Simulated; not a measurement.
# A thicker film of CaS (001) from two thinner ones

In a field along its normal an insulating film takes a dipole p. Written as a length, p/(ε₀AE), it should grow by 1 − 1/ε for each ångström added.

How it was computed: unnamed code, plane waves with PAW datasets (the program's set soft_2), PBEsol; rocksalt films relaxed at a bulk in-plane lattice constant near the measured one, then held in weak fields of both signs with a dipole correction (A is the cell's area, E the outer field).

```tsv
run	distance between the outer atoms (Å)	p/(ε₀AE) (Å)
3 units	5.656	7.353
5 units	11.278	11.880
8 units	19.700	?
```

Q: Estimate the withheld value from the rows shown.

Two rows fix a line: slope = (11.880 − 7.353) / (11.278 − 5.656) = 0.8052, intercept 2.7989. That slope means ε = 1/(1 − 0.8052) = 5.13. At 19.700 it gives 0.8052 × 19.700 + 2.7989 = 18.661 Å, beyond the rows fitted. Rounding of the rows alone allows about ±0.004 Å there; two rows can't show whether the line holds.

The run itself gives 18.680 Å: a miss of +0.019 Å, or 0.1 % of the value. The length is met to within 1 %, though ε is more sensitive than the length: the two thickest films give ε = 5.19.

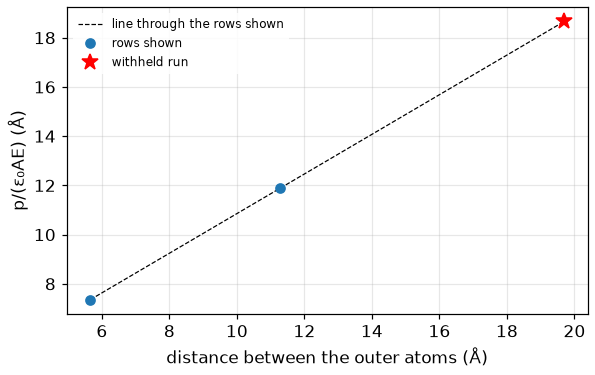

The fit and the withheld run.

**Limits.** This is the electronic response alone. A unit is one step of the cut along the normal (a plane, a pair of planes or a cell), and the layers relax along it, away from their bulk spacing where the functional's lattice constant differs from the one held.

Wall times in the study that this comes from, which may hold more runs than are used here (PBEsol, CaS, k-mesh 8×8×1, cutoff 420 eV), all on 4 threads of Arm Neoverse V1, shared host:

| run | atoms | runs | wall time |
| --- | --- | --- | --- |
| relaxation of atoms | 6 | 3 | 14 to 18 s each |
| SCF | 6 | 3 | 5.8 to 6.8 s each |
| relaxation of atoms | 10 | 3 | 33 to 35 s each |
| SCF | 10 | 3 | 14 to 15 s each |
| relaxation of atoms | 16 | 3 | 81 to 83 s each |
| SCF and DOS | 16 | 1 | 34 s |
| SCF | 16 | 2 | 37 to 38 s each |

[Logs are printed without paths, hosts, clocks, repeated set-up lines and the standing remarks that a program may print on its own settings, such as how far it seeks lower states.]
